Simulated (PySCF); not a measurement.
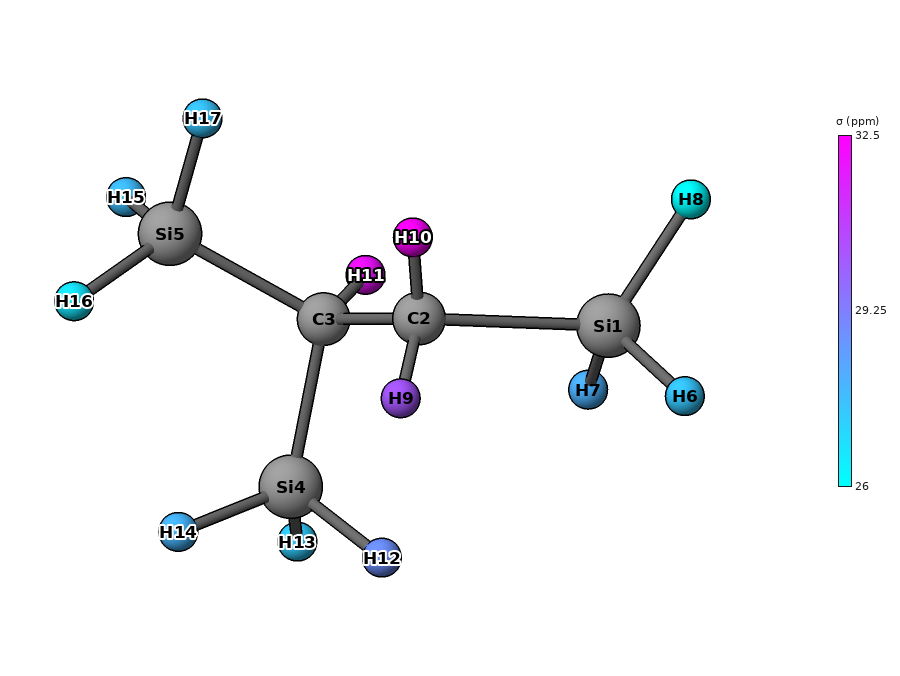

Atoms are coloured by their isotropic NMR shieldings (H only, the others grey). Geometry: a frame of a GFN2-xTB molecular-dynamics simulation, not a minimum. Method: GIAO PBE0/pcSseg-1 NMR shielding, non-relativistic, gas phase (PySCF 2.14.0).

List the isotropic NMR shieldings of the H atoms.

| atom | σ (ppm) |
| --- | --- |
| H6 | 27.41 |
| H7 | 27.96 |
| H8 | 26.04 |
| H9 | 30.27 |
| H10 | 32.49 |
| H11 | 32.05 |
| H12 | 28.81 |
| H13 | 27.25 |
| H14 | 27.85 |
| H15 | 27.63 |
| H16 | 26.62 |
| H17 | 27.45 |

Time and hardware: the PBE0/pcSseg-1 NMR shielding run behind this (17 atoms in its input) took 17 s of wall time on one thread of Arm Neoverse V1, with a peak memory of 0.78 GiB. The host was shared, so the time is rough.
